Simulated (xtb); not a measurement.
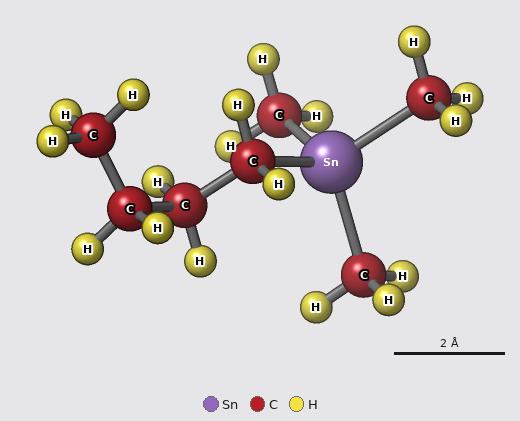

The structure (ball-and-stick view, seen at a tilt). Sticks mark near contacts. Bond lengths as drawn: C–C 1.53 to 1.54 Å, C–H 1.08 to 1.10 Å and C–Sn 2.19 to 2.20 Å.

**Calculation of the molecule and its ions of C$_{7}$H$_{18}$Sn**

The run: calculation of the molecule and its ions of C$_{7}$H$_{18}$Sn (SnMe3(nBu)). Method and program: GFN1-xTB (xtb 6.7.1).

The geometry was optimised with GFN1-xTB.

## Input (struc.xyz)
```
26
C7H18Sn
Sn     0.74837700     0.96837800     0.98116100
C      0.74463900     0.98822700     3.17577900
H     -0.27221200     0.97416900     3.55322900
H      1.23716100     1.88159200     3.54455900
H      1.26834300     0.12080300     3.56298500
C      2.81938200     1.01355300     0.26152500
H      3.33030600     1.89359600     0.63736300
H      2.84366700     1.03878900    -0.82266800
H      3.35724900     0.13326600     0.59719400
C     -0.29517200     2.74957100     0.24218900
H     -0.30195700     2.76162000    -0.84250700
H      0.19800600     3.64986500     0.59288300
H     -1.32185100     2.76059700     0.59238400
C     -0.25215400    -0.82780400     0.20921600
C     -0.26094300    -0.83588700    -1.31685300
C     -0.90107000    -2.10758800    -1.89386300
C     -2.40939500    -2.17201100    -1.65627200
H      0.26068600    -1.71328700     0.58275400
H     -1.26943200    -0.85579700     0.59565300
H     -0.79844800     0.04140700    -1.68955300
H      0.76707100    -0.76995900    -1.68552100
H     -0.70899700    -2.13340400    -2.97176700
H     -0.42304700    -2.98734600    -1.45028600
H     -2.82395300    -3.06137500    -2.13216000
H     -2.63536200    -2.21758300    -0.59040400
H     -2.90088500    -1.29337400    -2.07699900
```

Machine: 1 thread of Intel Xeon @ 2.50GHz (Skylake/Cascade Lake), 189 GiB of memory available, shared host.

Launched with:
```bash
xtb --acc 10 --vipea -c 0 --gfn 1 -- struc.xyz > xtb.out 2> xtb.err
```

## Output
```
* xtb version 6.7.1
   ID    Z sym.   atoms
    1   50 Sn     1
    2    6 C      2, 6, 10, 14-17
    3    1 H      3-5, 7-9, 11-13, 18-26

           -------------------------------------------------
          |                Calculation Setup                |
           -------------------------------------------------

          program call               : xtb --acc 10 --vipea -c 0 --gfn 1 -- struc.xyz
          coordinate file            : struc.xyz
          omp threads                :                     1

           -------------------------------------------------
          |                 G F N 1 - x T B                 |
           -------------------------------------------------

      * Hamiltonian:
        H0-scaling (s, p, d)           1.850000    2.250000    2.000000
        zeta-weighting                 0.000000
      * Dispersion:
        s8                             2.400000
        a1                             0.630000
        a2                             5.000000
        s9                             0.000000
      * Repulsion:
        kExp                           1.500000
        rExp                           1.000000
      * Coulomb:
        alpha                          2.000000
        third order                    atomic
        anisotropic                    false
      * Halogen bond correction:
        rad-scale                      1.300000
        damping                        0.440000

          ...................................................
          :                      SETUP                      :
          :.................................................:
          :  # basis functions                  74          :
          :  # atomic orbitals                  73          :
          :  # shells                           53          :
          :  # electrons                        50          :
          :  # halogen bonds                     0          :
          :  max. iterations                   250          :
          :  Hamiltonian                  GFN1-xTB          :
          :  restarted?                      false          :
          :  GBSA solvation                  false          :
          :  PC potential                    false          :
          :  electronic temp.          300.0000000     K    :
          :  accuracy                   10.0000000          :
          :  -> integral cutoff          0.2000000E+02      :
          :  -> integral neglect         0.1000000E-06      :
          :  -> SCF convergence          0.1000000E-04 Eh   :
          :  -> wf. convergence          0.2000000E-03 e    :
          :  Broyden damping             0.4000000          :
          :  net charge                          0          :
          :  unpaired electrons                  0          :
          ...................................................

 iter      E             dE          RMSdq      gap      omega  full diag
   1    -27.2893478 -0.272893E+02  0.747E+00    4.95       0.0  T
   2    -27.3173173 -0.279695E-01  0.455E+00    5.13       1.0  T
   3    -27.3183330 -0.101574E-02  0.481E-01    5.00       1.0  T
   4    -27.3198050 -0.147194E-02  0.841E-02    5.08       1.0  T
   5    -27.3198959 -0.909252E-04  0.124E-02    5.06       1.6  T
   6    -27.3198974 -0.151511E-05  0.230E-03    5.06       8.5  T
   7    -27.3198974 -0.263125E-07  0.354E-04    5.06      55.5  T
   8    -27.3198974 -0.909754E-09  0.128E-04    5.06     153.5  T

   *** convergence criteria satisfied after 8 iterations ***

         #    Occupation            Energy/Eh            Energy/eV
      -------------------------------------------------------------
         1        2.0000           -0.9501242             -25.8542
       ...           ...                  ...                  ...
        19        2.0000           -0.4921931             -13.3933
        20        2.0000           -0.4832261             -13.1493
        21        2.0000           -0.4683241             -12.7437
        22        2.0000           -0.4656103             -12.6699
        23        2.0000           -0.4340717             -11.8117
        24        2.0000           -0.4334877             -11.7958
        25        2.0000           -0.4217731             -11.4770 (HOMO)
        26                         -0.2356436              -6.4122 (LUMO)
        27                         -0.1758250              -4.7844
        28                         -0.1734618              -4.7201
        29                         -0.1669918              -4.5441
        30                         -0.1254821              -3.4145
       ...                                ...                  ...
        73                          0.6598226              17.9547
      -------------------------------------------------------------
                  HL-Gap            0.1861295 Eh            5.0648 eV
             Fermi-level           -0.3287083 Eh           -8.9446 eV

 SCC (total)                   0 d,  0 h,  0 min,  0.070 sec
 SCC setup                      ...        0 min,  0.000 sec (  0.520%)
 Dispersion                     ...        0 min,  0.000 sec (  0.331%)
 classical contributions        ...        0 min,  0.000 sec (  0.153%)
 integral evaluation            ...        0 min,  0.015 sec ( 21.736%)
 iterations                     ...        0 min,  0.014 sec ( 20.521%)
 molecular gradient             ...        0 min,  0.039 sec ( 55.821%)
 printout                       ...        0 min,  0.001 sec (  0.876%)

         :::::::::::::::::::::::::::::::::::::::::::::::::::::
         ::                     SUMMARY                     ::
         :::::::::::::::::::::::::::::::::::::::::::::::::::::
         :: total energy             -26.975601396675 Eh    ::
         :: gradient norm              0.000149720624 Eh/a0 ::
         :: HOMO-LUMO gap              5.064840604191 eV    ::
         ::.................................................::
         :: SCC energy               -27.319897422696 Eh    ::
         :: -> electrostatic           0.003679428844 Eh    ::
         :: repulsion energy           0.355173278708 Eh    ::
         :: dispersion energy         -0.010877252686 Eh    ::
         :: halogen bond corr.         0.000000000000 Eh    ::
         :: add. restraining           0.000000000000 Eh    ::
         :: total charge               0.000000000000 e     ::
         :::::::::::::::::::::::::::::::::::::::::::::::::::::

           -------------------------------------------------
          |        vertical delta SCC IP calculation        |
           -------------------------------------------------

 iter      E             dE          RMSdq      gap      omega  full diag
   1    -26.7809569 -0.267810E+02  0.884E-01    5.06       0.0  T
   2    -26.7530255  0.279314E-01  0.114E+00    5.19       1.0  T
   3    -26.8018161 -0.487905E-01  0.432E-01    5.09       1.0  T
   4    -26.8090176 -0.720152E-02  0.223E-01    5.23       1.0  T
   5    -26.8063680  0.264957E-02  0.302E-01    5.21       1.0  T
   6    -26.8087460 -0.237800E-02  0.157E-01    5.20       1.0  T
   7    -26.8091325 -0.386422E-03  0.942E-02    5.22       1.0  T
   8    -26.8094326 -0.300101E-03  0.526E-02    5.21       1.0  T
   9    -26.8094054  0.271256E-04  0.492E-02    5.21       1.0  T
  10    -26.8095175 -0.112109E-03  0.201E-02    5.22       1.0  T
  11    -26.8095424 -0.248804E-04  0.109E-03    5.22      18.0  T
  12    -26.8095423  0.140699E-06  0.162E-03    5.22      12.1  T
  13    -26.8095424 -0.156351E-06  0.397E-04    5.22      49.4  T
     SCC iter.                  ...        0 min,  0.022 sec
     gradient                   ...        0 min,  0.040 sec
------------------------------------------------------------------------
empirical IP shift (eV):    4.8455
delta SCC IP (eV):    9.0420
------------------------------------------------------------------------
           -------------------------------------------------
          |        vertical delta SCC EA calculation        |
           -------------------------------------------------

 iter      E             dE          RMSdq      gap      omega  full diag
   1    -27.4250570 -0.274251E+02  0.123E+00    1.67       0.0  T
   2    -27.4618347 -0.367777E-01  0.533E-01    1.56       1.0  T
   3    -27.4651700 -0.333532E-02  0.359E-01    1.44       1.0  T
   4    -27.4656548 -0.484737E-03  0.203E-01    1.26       1.0  T
   5    -27.4656949 -0.401922E-04  0.177E-02    1.14       1.1  T
   6    -27.4656958 -0.844008E-06  0.566E-03    1.13       3.5  T
   7    -27.4656959 -0.116638E-06  0.139E-03    1.14      14.2  T
   8    -27.4656959 -0.652256E-08  0.443E-04    1.14      44.3  T
     SCC iter.                  ...        0 min,  0.013 sec
     gradient                   ...        0 min,  0.036 sec
------------------------------------------------------------------------
empirical EA shift (eV):    4.8455
delta SCC EA (eV):   -0.8781
------------------------------------------------------------------------
           -------------------------------------------------
          |                Property Printout                |
           -------------------------------------------------

    * Orbital Energies and Occupations

         #    Occupation            Energy/Eh            Energy/eV
      -------------------------------------------------------------
         1        2.0000           -0.7629771             -20.7617
       ...           ...                  ...                  ...
        14        2.0000           -0.3529198              -9.6034
        15        2.0000           -0.3402085              -9.2575
        16        2.0000           -0.3384006              -9.2083
        17        2.0000           -0.3382851              -9.2052
        18        2.0000           -0.3346992              -9.1076
        19        2.0000           -0.3337761              -9.0825
        20        2.0000           -0.3328357              -9.0569
        21        2.0000           -0.3221092              -8.7650
        22        2.0000           -0.3156549              -8.5894
        23        2.0000           -0.2531302              -6.8880
        24        2.0000           -0.2526499              -6.8750
        25        2.0000           -0.2488683              -6.7721
        26        1.0000           -0.0564591              -1.5363 (HOMO)
        27                         -0.0145125              -0.3949 (LUMO)
        28                         -0.0052917              -0.1440
        29                          0.0010665               0.0290
        30                          0.0060217               0.1639
        31                          0.0137210               0.3734
        32                          0.0322393               0.8773
        33                          0.0507980               1.3823
        34                          0.0581046               1.5811
        35                          0.0643573               1.7513
        36                          0.0707088               1.9241
        37                          0.0739346               2.0119
       ...                                ...                  ...
        73                          0.8415964              22.9010
      -------------------------------------------------------------
                  HL-Gap            0.0419466 Eh            1.1414 eV
             Fermi-level           -0.0940748 Eh           -2.5599 eV

  Mulliken/CM5 charges         n(s)   n(p)   n(d)
     1Sn    0.21818  0.19795   1.953  1.828  0.001
     2C    -0.25134 -0.40171   1.054  3.198  0.000
     3H    -0.01738  0.03453   1.017  0.000  0.000
     4H    -0.01463  0.03730   1.015  0.000  0.000
     5H    -0.01755  0.03436   1.018  0.000  0.000
     6C    -0.24503 -0.39555   1.049  3.196  0.000
     7H    -0.01386  0.03808   1.014  0.000  0.000
     8H    -0.01391  0.03810   1.014  0.000  0.000
     9H    -0.01577  0.03615   1.016  0.000  0.000
    10C    -0.24430 -0.39483   1.049  3.196  0.000
    11H    -0.01324  0.03878   1.013  0.000  0.000
    12H    -0.01376  0.03817   1.014  0.000  0.000
    13H    -0.01509  0.03684   1.015  0.000  0.000
    14C    -0.19827 -0.30774   1.075  3.123  0.000
    15C    -0.03089 -0.14130   1.028  3.003  0.000
    16C    -0.04051 -0.15318   1.028  3.012  0.000
    17C    -0.08167 -0.23331   1.004  3.078  0.000
    18H    -0.01432  0.04144   1.014  0.000  0.000
    19H    -0.01239  0.04389   1.012  0.000  0.000
    20H     0.00339  0.05953   0.997  0.000  0.000
    21H     0.00347  0.05924   0.997  0.000  0.000
    22H    -0.00654  0.04770   1.007  0.000  0.000
    23H     0.00321  0.05802   0.997  0.000  0.000
    24H    -0.00196  0.04929   1.002  0.000  0.000
    25H     0.02022  0.07244   0.980  0.000  0.000
    26H     0.01398  0.06579   0.986  0.000  0.000

Wiberg/Mayer (AO) data.
largest (>0.10) Wiberg bond orders for each atom

 ---------------------------------------------------------------------------
     #   Z sym  total        # sym  WBO       # sym  WBO       # sym  WBO
 ---------------------------------------------------------------------------
     1  50 Sn   2.596 --    10 C    0.671     6 C    0.669     2 C    0.647
                            14 C    0.604
     2   6 C    3.872 --     5 H    0.992     3 H    0.992     4 H    0.991
                             1 Sn   0.647
     3   1 H    1.031 --     2 C    0.992
     4   1 H    1.025 --     2 C    0.991
     5   1 H    1.031 --     2 C    0.992
     6   6 C    3.890 --     9 H    0.992     8 H    0.991     7 H    0.991
                             1 Sn   0.669
     7   1 H    1.025 --     6 C    0.991
     8   1 H    1.026 --     6 C    0.991
     9   1 H    1.029 --     6 C    0.992
    10   6 C    3.891 --    13 H    0.992    11 H    0.991    12 H    0.991
                             1 Sn   0.671
    11   1 H    1.025 --    10 C    0.991
    12   1 H    1.025 --    10 C    0.991
    13   1 H    1.028 --    10 C    0.992
    14   6 C    3.886 --    15 C    1.022    18 H    0.985    19 H    0.982
                             1 Sn   0.604
    15   6 C    3.991 --    14 C    1.022    16 C    0.991    20 H    0.985
                            21 H    0.984
    16   6 C    3.986 --    17 C    1.016    15 C    0.991    22 H    0.981
                            23 H    0.980
    17   6 C    3.995 --    16 C    1.016    24 H    0.989    26 H    0.988
                            25 H    0.984
    18   1 H    1.024 --    14 C    0.985
    19   1 H    1.025 --    14 C    0.982
    20   1 H    1.008 --    15 C    0.985
    21   1 H    1.011 --    15 C    0.984
    22   1 H    1.011 --    16 C    0.981
    23   1 H    1.018 --    16 C    0.980
    24   1 H    1.010 --    17 C    0.989
    25   1 H    1.018 --    17 C    0.984
    26   1 H    1.008 --    17 C    0.988
 ---------------------------------------------------------------------------

Topologies differ in total number of bonds
Writing topology from bond orders to xtbtopo.mol

 dipole moment from electron density (au)
     X       Y       Z
  -1.2061  -1.5620  -1.6516  total (Debye):    6.541

           -------------------------------------------------
          | TOTAL ENERGY              -27.121399890193 Eh   |
          | GRADIENT NORM               0.094296900699 Eh/α |
          | HOMO-LUMO GAP               1.141425844986 eV   |
           -------------------------------------------------

------------------------------------------------------------------------
------------------------------------------------------------------------
 total:
 *  cpu-time:     0 d,  0 h,  0 min,  0.237 sec
 * ratio c/w:     0.995 speedup
 SCF:
 *  cpu-time:     0 d,  0 h,  0 min,  0.214 sec
 * ratio c/w:     0.995 speedup
```

## Standard error
```
normal termination of xtb
```

## Summary

| quantity | value |
| --- | --- |
| outcome | converged |
| electrons treated | 50 |
| total energy | −26.975601 hartree |
| dispersion energy | −0.010877 hartree |
| basis functions | 74 |
| peak memory | 0.072 GiB |

Settings chosen away from the usual ones: method = gfn1-xtb; task = vipea; x = {"accuracy": 10}; geo = {"prev": "A"}. These settings are looser than, or depart from, a standard set-up, so the numbers are not reference values for this system.
